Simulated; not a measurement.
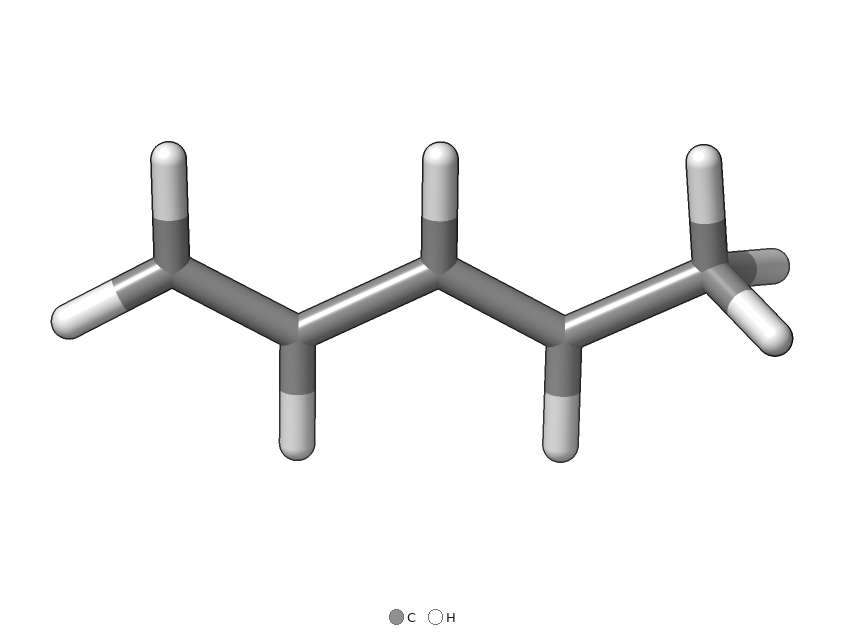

The computed structure is the end point of a PBE0-D4/def2-TZVP optimisation. No frequency run is at hand to confirm it as a minimum. Program: an electronic-structure code.

Tabulate HOMO–LUMO gap (eV), dipole (D), HOMO energy (eV) at these levels: B3LYP-D4/def2-TZVPP; PBE-D4/def2-TZVPP; r2SCAN-D4/def2-TZVPP; ωB97M-V/def2-TZVPP.

```csv
level,HOMO–LUMO gap (eV),dipole (D),HOMO energy (eV)
B3LYP-D4/def2-TZVPP,5.46,0.69,−6.26
PBE-D4/def2-TZVPP,3.95,0.73,−5.50
r2SCAN-D4/def2-TZVPP,4.27,0.75,−5.64
ωB97M-V/def2-TZVPP,10.00,0.66,−8.55
```

Time and hardware: 4 timed runs behind this (inputs of 13 atoms) took 2.4 to 10 s of wall time each, on 4 threads of Arm Neoverse V1. The hosts were shared, so the times are rough. The program was a development build.
